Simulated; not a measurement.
**GeH$_{5}$ClO$_{2}$: molecular dynamics (part 1 of 3)**

- system: GeH$_{5}$ClO$_{2}$
- method: RKS r2SCAN-D4/def2-SVP

It belongs to a series of runs on one base structure; here: dynamics from the highest image of the converged band. Figures and captions count atoms from 1; the log counts them from 0 in places.

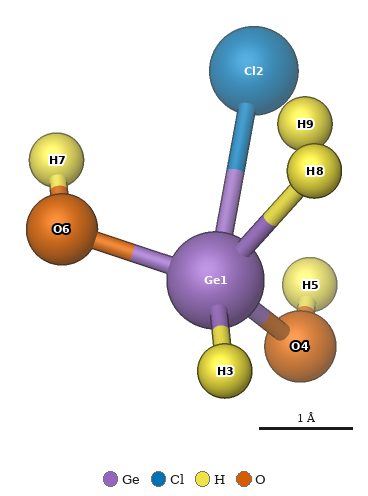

*The structure as given in the input (ball-and-stick view, seen at a tilt; atoms are numbered from 1 in the order of the input). Sticks mark near contacts.*

Bond lengths as drawn: Cl–Ge 2.70 Å, Ge–H 1.53 to 1.87 Å, Ge–O 1.75 Å and H–O 0.97 Å.

Input file
```yaml
crystal:
  periodic: [false, false, false]
  atoms:
    - { symbol: Ge, position_ang: [0.101269, 0.131973, -0.321622] }
    - { symbol: Cl, position_ang: [-1.293239, 0.582047, 1.941038] }
    - { symbol: H, position_ang: [1.317799, 0.047208, -1.239174] }
    - { symbol: O, position_ang: [-0.854175, 1.46977, -0.913753] }
    - { symbol: H, position_ang: [-1.548156, 1.663177, -0.257211] }
    - { symbol: O, position_ang: [-0.408654, -1.51659, -0.044564] }
    - { symbol: H, position_ang: [-1.075605, -1.510084, 0.666486] }
    - { symbol: H, position_ang: [1.247607, 0.700638, 1.043157] }
    - { symbol: H, position_ang: [0.512453, 0.723662, 1.508442] }
basis:
  gaussian: { orbitals: def2-SVP }
hamiltonian:
  xc: r2scan
  dispersion: d4
md:
  timestep: 0.5
  n_steps: 200
  ensemble: nve
  temperature: 100.0
  initial_velocities: maxwell_boltzmann
  seed: 2295
```

Launch command:
```bash
dft run input.yaml --threads 4 --pin off --max-ram 5120MiB --backend cpu --events-out ev --progress --plain --runs-dir out
```

The program's output
```
Engine: dft, aarch64-unknown-linux-gnu
Functional definition: r2SCAN
  parameter k0 = 0.174
  parameter k1 = 0.065
  parameter a1 = 4.9479
  exchange = r2scan_x(k0 = k0, k1 = k1, a1 = a1)
  correlation = r2scan_c
1122 factors; their error is unknown
mean field evaluation 1: about -73190.4863 eV, gradient 7.2e1 eV
mean field evaluation 2: about -73146.9927 eV, gradient 1.6e2 eV
mean field evaluation 4: about -73199.1491 eV, gradient 5.8e0 eV
mean field evaluation 8: about -73199.1838 eV, gradient 1.2e-1 eV
mean field evaluation 16: about -73199.1838 eV, gradient 7.8e-6 eV
mean field -73199.18380186 eV, -2690.0203885294 hartree, gradient 7.9e-6 eV, S^2 0.000000; 0 other end points of the search recorded, 0 dependent functions left out
the calculation of the forces begins
reference -73199.18381047 eV, -2690.0203888459 hartree; 35, 35 occupied and 68, 68 virtual orbitals, 1122 factors
md step     0: t =     0.00 fs  T =   100.0 K  F+E_penalty+E_count = -73199.22807728 eV  E_kin = 0.090482 eV  conserved = -73199.13759528 eV  (29 SCF iters)
these checks for a lower state are left out or cut short: starts, cluster_reference, orbital_swaps, neighbouring_geometries, increment
1122 factors; their error is unknown
mean field -73199.18008394 eV, -2690.0202518984 hartree, gradient 1.3e-5 eV, S^2 0.000000; 0 other end points of the search recorded, 0 dependent functions left out
the calculation of the forces begins
reference -73199.18009254 eV, -2690.0202522144 hartree; 35, 35 occupied and 68, 68 virtual orbitals, 1122 factors
md step     1: t =     0.50 fs  T =    95.9 K  F+E_penalty+E_count = -73199.22432225 eV  E_kin = 0.086801 eV  conserved = -73199.13752152 eV  (32 SCF iters)
[... from here on the SCF iterations and repeated set-up lines of each step are left out, up to the last step ...]
md step     2: t =     1.00 fs  T =    85.5 K  F+E_penalty+E_count = -73199.21459942 eV  E_kin = 0.077324 eV  conserved = -73199.13727522 eV  (33 SCF iters)
md step     3: t =     1.50 fs  T =    72.8 K  F+E_penalty+E_count = -73199.20279675 eV  E_kin = 0.065832 eV  conserved = -73199.13696469 eV  (33 SCF iters)
md step     4: t =     2.00 fs  T =    63.0 K  F+E_penalty+E_count = -73199.19372220 eV  E_kin = 0.056969 eV  conserved = -73199.13675292 eV  (33 SCF iters)
md step     5: t =     2.50 fs  T =    59.6 K  F+E_penalty+E_count = -73199.19063756 eV  E_kin = 0.053884 eV  conserved = -73199.13675314 eV  (33 SCF iters)
md step     6: t =     3.00 fs  T =    62.6 K  F+E_penalty+E_count = -73199.19355419 eV  E_kin = 0.056604 eV  conserved = -73199.13695038 eV  (32 SCF iters)
md step     7: t =     3.50 fs  T =    68.8 K  F+E_penalty+E_count = -73199.19945207 eV  E_kin = 0.062235 eV  conserved = -73199.13721697 eV  (32 SCF iters)
md step     8: t =     4.00 fs  T =    73.8 K  F+E_penalty+E_count = -73199.20418801 eV  E_kin = 0.066781 eV  conserved = -73199.13740736 eV  (32 SCF iters)
md step     9: t =     4.50 fs  T =    74.3 K  F+E_penalty+E_count = -73199.20471496 eV  E_kin = 0.067272 eV  conserved = -73199.13744342 eV  (32 SCF iters)
md step    10: t =     5.00 fs  T =    69.6 K  F+E_penalty+E_count = -73199.20032973 eV  E_kin = 0.062995 eV  conserved = -73199.13733496 eV  (32 SCF iters)
md step    11: t =     5.50 fs  T =    61.3 K  F+E_penalty+E_count = -73199.19258375 eV  E_kin = 0.055434 eV  conserved = -73199.13714935 eV  (32 SCF iters)
md step    12: t =     6.00 fs  T =    52.3 K  F+E_penalty+E_count = -73199.18427540 eV  E_kin = 0.047307 eV  conserved = -73199.13696826 eV  (32 SCF iters)
md step    13: t =     6.50 fs  T =    45.7 K  F+E_penalty+E_count = -73199.17817567 eV  E_kin = 0.041318 eV  conserved = -73199.13685754 eV  (32 SCF iters)
md step    14: t =     7.00 fs  T =    43.2 K  F+E_penalty+E_count = -73199.17598304 eV  E_kin = 0.039132 eV  conserved = -73199.13685118 eV  (32 SCF iters)
md step    15: t =     7.50 fs  T =    45.1 K  F+E_penalty+E_count = -73199.17777432 eV  E_kin = 0.040827 eV  conserved = -73199.13694705 eV  (32 SCF iters)
md step    16: t =     8.00 fs  T =    49.7 K  F+E_penalty+E_count = -73199.18204198 eV  E_kin = 0.044934 eV  conserved = -73199.13710773 eV  (32 SCF iters)
md step    17: t =     8.50 fs  T =    54.2 K  F+E_penalty+E_count = -73199.18630493 eV  E_kin = 0.049039 eV  conserved = -73199.13726554 eV  (32 SCF iters)
md step    18: t =     9.00 fs  T =    56.2 K  F+E_penalty+E_count = -73199.18817686 eV  E_kin = 0.050834 eV  conserved = -73199.13734272 eV  (29 SCF iters)
md step    19: t =     9.50 fs  T =    54.5 K  F+E_penalty+E_count = -73199.18657276 eV  E_kin = 0.049288 eV  conserved = -73199.13728488 eV  (32 SCF iters)
md step    20: t =    10.00 fs  T =    50.2 K  F+E_penalty+E_count = -73199.18250263 eV  E_kin = 0.045399 eV  conserved = -73199.13710412 eV  (32 SCF iters)
md step    21: t =    10.50 fs  T =    46.3 K  F+E_penalty+E_count = -73199.17882190 eV  E_kin = 0.041926 eV  conserved = -73199.13689611 eV  (32 SCF iters)
md step    22: t =    11.00 fs  T =    46.4 K  F+E_penalty+E_count = -73199.17873704 eV  E_kin = 0.041941 eV  conserved = -73199.13679561 eV  (33 SCF iters)
md step    23: t =    11.50 fs  T =    51.8 K  F+E_penalty+E_count = -73199.18377434 eV  E_kin = 0.046892 eV  conserved = -73199.13688185 eV  (32 SCF iters)
md step    24: t =    12.00 fs  T =    61.3 K  F+E_penalty+E_count = -73199.19259935 eV  E_kin = 0.055485 eV  conserved = -73199.13711434 eV  (32 SCF iters)
md step    25: t =    12.50 fs  T =    71.0 K  F+E_penalty+E_count = -73199.20162664 eV  E_kin = 0.064266 eV  conserved = -73199.13736058 eV  (33 SCF iters)
md step    26: t =    13.00 fs  T =    76.8 K  F+E_penalty+E_count = -73199.20700935 eV  E_kin = 0.069518 eV  conserved = -73199.13749128 eV  (33 SCF iters)
md step    27: t =    13.50 fs  T =    76.4 K  F+E_penalty+E_count = -73199.20662275 eV  E_kin = 0.069168 eV  conserved = -73199.13745468 eV  (32 SCF iters)
md step    28: t =    14.00 fs  T =    70.3 K  F+E_penalty+E_count = -73199.20091247 eV  E_kin = 0.063628 eV  conserved = -73199.13728438 eV  (33 SCF iters)
md step    29: t =    14.50 fs  T =    61.2 K  F+E_penalty+E_count = -73199.19243565 eV  E_kin = 0.055375 eV  conserved = -73199.13706107 eV  (32 SCF iters)
md step    30: t =    15.00 fs  T =    52.8 K  F+E_penalty+E_count = -73199.18463309 eV  E_kin = 0.047764 eV  conserved = -73199.13686918 eV  (33 SCF iters)
md step    31: t =    15.50 fs  T =    48.3 K  F+E_penalty+E_count = -73199.18049741 eV  E_kin = 0.043727 eV  conserved = -73199.13677024 eV  (33 SCF iters)
md step    32: t =    16.00 fs  T =    49.5 K  F+E_penalty+E_count = -73199.18158510 eV  E_kin = 0.044794 eV  conserved = -73199.13679078 eV  (31 SCF iters)
md step    33: t =    16.50 fs  T =    56.0 K  F+E_penalty+E_count = -73199.18758084 eV  E_kin = 0.050661 eV  conserved = -73199.13692009 eV  (32 SCF iters)
md step    34: t =    17.00 fs  T =    65.6 K  F+E_penalty+E_count = -73199.19646750 eV  E_kin = 0.059355 eV  conserved = -73199.13711293 eV  (31 SCF iters)
md step    35: t =    17.50 fs  T =    75.1 K  F+E_penalty+E_count = -73199.20526539 eV  E_kin = 0.067971 eV  conserved = -73199.13729440 eV  (31 SCF iters)
md step    36: t =    18.00 fs  T =    81.6 K  F+E_penalty+E_count = -73199.21121415 eV  E_kin = 0.073833 eV  conserved = -73199.13738126 eV  (32 SCF iters)
md step    37: t =    18.50 fs  T =    83.7 K  F+E_penalty+E_count = -73199.21306783 eV  E_kin = 0.075752 eV  conserved = -73199.13731542 eV  (28 SCF iters)
md step    38: t =    19.00 fs  T =    82.7 K  F+E_penalty+E_count = -73199.21194844 eV  E_kin = 0.074841 eV  conserved = -73199.13710791 eV  (32 SCF iters)
md step    39: t =    19.50 fs  T =    82.1 K  F+E_penalty+E_count = -73199.21111010 eV  E_kin = 0.074252 eV  conserved = -73199.13685806 eV  (31 SCF iters)
md step    40: t =    20.00 fs  T =    85.8 K  F+E_penalty+E_count = -73199.21438121 eV  E_kin = 0.077670 eV  conserved = -73199.13671081 eV  (31 SCF iters)
md step    41: t =    20.50 fs  T =    96.4 K  F+E_penalty+E_count = -73199.22398330 eV  E_kin = 0.087226 eV  conserved = -73199.13675683 eV  (31 SCF iters)
md step    42: t =    21.00 fs  T =   113.0 K  F+E_penalty+E_count = -73199.23918305 eV  E_kin = 0.102222 eV  conserved = -73199.13696150 eV  (31 SCF iters)
md step    43: t =    21.50 fs  T =   132.2 K  F+E_penalty+E_count = -73199.25681460 eV  E_kin = 0.119623 eV  conserved = -73199.13719139 eV  (32 SCF iters)
md step    44: t =    22.00 fs  T =   150.3 K  F+E_penalty+E_count = -73199.27328429 eV  E_kin = 0.135971 eV  conserved = -73199.13731344 eV  (32 SCF iters)
md step    45: t =    22.50 fs  T =   165.0 K  F+E_penalty+E_count = -73199.28660419 eV  E_kin = 0.149328 eV  conserved = -73199.13727633 eV  (32 SCF iters)
md step    46: t =    23.00 fs  T =   177.0 K  F+E_penalty+E_count = -73199.29724269 eV  E_kin = 0.160127 eV  conserved = -73199.13711585 eV  (31 SCF iters)
md step    47: t =    23.50 fs  T =   188.7 K  F+E_penalty+E_count = -73199.30762556 eV  E_kin = 0.170710 eV  conserved = -73199.13691587 eV  (32 SCF iters)
md step    48: t =    24.00 fs  T =   203.5 K  F+E_penalty+E_count = -73199.32086452 eV  E_kin = 0.184103 eV  conserved = -73199.13676180 eV  (32 SCF iters)
md step    49: t =    24.50 fs  T =   224.0 K  F+E_penalty+E_count = -73199.33941567 eV  E_kin = 0.202701 eV  conserved = -73199.13671429 eV  (31 SCF iters)
md step    50: t =    25.00 fs  T =   251.2 K  F+E_penalty+E_count = -73199.36411222 eV  E_kin = 0.227313 eV  conserved = -73199.13679934 eV  (31 SCF iters)
md step    51: t =    25.50 fs  T =   283.8 K  F+E_penalty+E_count = -73199.39375665 eV  E_kin = 0.256750 eV  conserved = -73199.13700626 eV  (31 SCF iters)
md step    52: t =    26.00 fs  T =   318.3 K  F+E_penalty+E_count = -73199.42531513 eV  E_kin = 0.288025 eV  conserved = -73199.13729007 eV  (30 SCF iters)
md step    53: t =    26.50 fs  T =   350.5 K  F+E_penalty+E_count = -73199.45467992 eV  E_kin = 0.317101 eV  conserved = -73199.13757852 eV  (31 SCF iters)
md step    54: t =    27.00 fs  T =   375.8 K  F+E_penalty+E_count = -73199.47785597 eV  E_kin = 0.340063 eV  conserved = -73199.13779333 eV  (31 SCF iters)
md step    55: t =    27.50 fs  T =   391.6 K  F+E_penalty+E_count = -73199.49219558 eV  E_kin = 0.354307 eV  conserved = -73199.13788814 eV  (30 SCF iters)
md step    56: t =    28.00 fs  T =   397.0 K  F+E_penalty+E_count = -73199.49707287 eV  E_kin = 0.359182 eV  conserved = -73199.13789056 eV  (30 SCF iters)
md step    57: t =    28.50 fs  T =   393.0 K  F+E_penalty+E_count = -73199.49345305 eV  E_kin = 0.355570 eV  conserved = -73199.13788345 eV  (31 SCF iters)
md step    58: t =    29.00 fs  T =   380.9 K  F+E_penalty+E_count = -73199.48261037 eV  E_kin = 0.344687 eV  conserved = -73199.13792373 eV  (29 SCF iters)
md step    59: t =    29.50 fs  T =   361.8 K  F+E_penalty+E_count = -73199.46527462 eV  E_kin = 0.327338 eV  conserved = -73199.13793683 eV  (31 SCF iters)
md step    60: t =    30.00 fs  T =   336.9 K  F+E_penalty+E_count = -73199.44261358 eV  E_kin = 0.304865 eV  conserved = -73199.13774885 eV  (30 SCF iters)
md step    61: t =    30.50 fs  T =   310.9 K  F+E_penalty+E_count = -73199.41860035 eV  E_kin = 0.281336 eV  conserved = -73199.13726462 eV  (31 SCF iters)
md step    62: t =    31.00 fs  T =   292.4 K  F+E_penalty+E_count = -73199.40119532 eV  E_kin = 0.264553 eV  conserved = -73199.13664193 eV  (31 SCF iters)
md step    63: t =    31.50 fs  T =   291.5 K  F+E_penalty+E_count = -73199.39998488 eV  E_kin = 0.263756 eV  conserved = -73199.13622907 eV  (31 SCF iters)
md step    64: t =    32.00 fs  T =   314.8 K  F+E_penalty+E_count = -73199.42116561 eV  E_kin = 0.284871 eV  conserved = -73199.13629490 eV  (31 SCF iters)
md step    65: t =    32.50 fs  T =   361.2 K  F+E_penalty+E_count = -73199.46367398 eV  E_kin = 0.326860 eV  conserved = -73199.13681387 eV  (31 SCF iters)
md step    66: t =    33.00 fs  T =   422.1 K  F+E_penalty+E_count = -73199.51947617 eV  E_kin = 0.381954 eV  conserved = -73199.13752224 eV  (31 SCF iters)
md step    67: t =    33.50 fs  T =   485.4 K  F+E_penalty+E_count = -73199.57734491 eV  E_kin = 0.439204 eV  conserved = -73199.13814109 eV  (30 SCF iters)
md step    68: t =    34.00 fs  T =   539.9 K  F+E_penalty+E_count = -73199.62703416 eV  E_kin = 0.488501 eV  conserved = -73199.13853318 eV  (31 SCF iters)
md step    69: t =    34.50 fs  T =   577.9 K  F+E_penalty+E_count = -73199.66157664 eV  E_kin = 0.522889 eV  conserved = -73199.13868734 eV  (31 SCF iters, 3 dispersion substeps)
md step    70: t =    35.00 fs  T =   595.8 K  F+E_penalty+E_count = -73199.67771725 eV  E_kin = 0.539080 eV  conserved = -73199.13863775 eV  (32 SCF iters, 3 dispersion substeps)
md step    71: t =    35.50 fs  T =   593.7 K  F+E_penalty+E_count = -73199.67560109 eV  E_kin = 0.537198 eV  conserved = -73199.13840331 eV  (32 SCF iters, 3 dispersion substeps)
md step    72: t =    36.00 fs  T =   575.3 K  F+E_penalty+E_count = -73199.65853412 eV  E_kin = 0.520536 eV  conserved = -73199.13799771 eV  (31 SCF iters, 3 dispersion substeps)
md step    73: t =    36.50 fs  T =   547.3 K  F+E_penalty+E_count = -73199.63268565 eV  E_kin = 0.495204 eV  conserved = -73199.13748170 eV  (31 SCF iters, 3 dispersion substeps)
md step    74: t =    37.00 fs  T =   518.4 K  F+E_penalty+E_count = -73199.60601275 eV  E_kin = 0.469021 eV  conserved = -73199.13699140 eV  (32 SCF iters, 3 dispersion substeps)
md step    75: t =    37.50 fs  T =   496.7 K  F+E_penalty+E_count = -73199.58608110 eV  E_kin = 0.449393 eV  conserved = -73199.13668856 eV  (30 SCF iters, 3 dispersion substeps)
md step    76: t =    38.00 fs  T =   487.3 K  F+E_penalty+E_count = -73199.57759199 eV  E_kin = 0.440944 eV  conserved = -73199.13664827 eV  (31 SCF iters, 3 dispersion substeps)
md step    77: t =    38.50 fs  T =   491.2 K  F+E_penalty+E_count = -73199.58121700 eV  E_kin = 0.444414 eV  conserved = -73199.13680308 eV  (32 SCF iters, 3 dispersion substeps)
md step    78: t =    39.00 fs  T =   505.7 K  F+E_penalty+E_count = -73199.59458389 eV  E_kin = 0.457582 eV  conserved = -73199.13700143 eV  (32 SCF iters, 3 dispersion substeps)
md step    79: t =    39.50 fs  T =   527.6 K  F+E_penalty+E_count = -73199.61455024 eV  E_kin = 0.477420 eV  conserved = -73199.13713052 eV  (32 SCF iters, 3 dispersion substeps)
md step    80: t =    40.00 fs  T =   554.6 K  F+E_penalty+E_count = -73199.63897170 eV  E_kin = 0.501784 eV  conserved = -73199.13718758 eV  (32 SCF iters, 3 dispersion substeps)
md step    81: t =    40.50 fs  T =   585.3 K  F+E_penalty+E_count = -73199.66686368 eV  E_kin = 0.529603 eV  conserved = -73199.13726096 eV  (32 SCF iters, 3 dispersion substeps)
md step    82: t =    41.00 fs  T =   618.6 K  F+E_penalty+E_count = -73199.69718270 eV  E_kin = 0.559725 eV  conserved = -73199.13745750 eV  (32 SCF iters, 3 dispersion substeps)
md step    83: t =    41.50 fs  T =   651.5 K  F+E_penalty+E_count = -73199.72729919 eV  E_kin = 0.589474 eV  conserved = -73199.13782555 eV  (31 SCF iters, 3 dispersion substeps)
md step    84: t =    42.00 fs  T =   678.6 K  F+E_penalty+E_count = -73199.75233831 eV  E_kin = 0.614038 eV  conserved = -73199.13829996 eV  (31 SCF iters, 3 dispersion substeps)
md step    85: t =    42.50 fs  T =   693.6 K  F+E_penalty+E_count = -73199.76626587 eV  E_kin = 0.627598 eV  conserved = -73199.13866834 eV  (31 SCF iters, 3 dispersion substeps)
md step    86: t =    43.00 fs  T =   692.2 K  F+E_penalty+E_count = -73199.76500778 eV  E_kin = 0.626348 eV  conserved = -73199.13866001 eV  (29 SCF iters, 3 dispersion substeps)
md step    87: t =    43.50 fs  T =   676.7 K  F+E_penalty+E_count = -73199.75036003 eV  E_kin = 0.612250 eV  conserved = -73199.13811024 eV  (29 SCF iters, 3 dispersion substeps)
md step    88: t =    44.00 fs  T =   657.4 K  F+E_penalty+E_count = -73199.73201480 eV  E_kin = 0.594813 eV  conserved = -73199.13720142 eV  (28 SCF iters, 3 dispersion substeps)
md step    89: t =    44.50 fs  T =   649.9 K  F+E_penalty+E_count = -73199.72450976 eV  E_kin = 0.588040 eV  conserved = -73199.13647016 eV  (28 SCF iters, 3 dispersion substeps)
md step    90: t =    45.00 fs  T =   666.2 K  F+E_penalty+E_count = -73199.73924490 eV  E_kin = 0.602806 eV  conserved = -73199.13643865 eV  (28 SCF iters, 3 dispersion substeps)
md step    91: t =    45.50 fs  T =   707.0 K  F+E_penalty+E_count = -73199.77688962 eV  E_kin = 0.639715 eV  conserved = -73199.13717508 eV  (26 SCF iters, 3 dispersion substeps)
md step    92: t =    46.00 fs  T =   760.4 K  F+E_penalty+E_count = -73199.82630869 eV  E_kin = 0.688045 eV  conserved = -73199.13826346 eV  (28 SCF iters, 3 dispersion substeps)
md step    93: t =    46.50 fs  T =   808.3 K  F+E_penalty+E_count = -73199.87056141 eV  E_kin = 0.731395 eV  conserved = -73199.13916596 eV  (29 SCF iters, 3 dispersion substeps)
```

The r2SCAN-D4/def2-SVP dynamics run behind this (9 atoms in its input) took 6.8 min on 4 threads of Arm Neoverse V1, with a peak memory of 0.19 GiB. The host was shared, and the program was a development build.
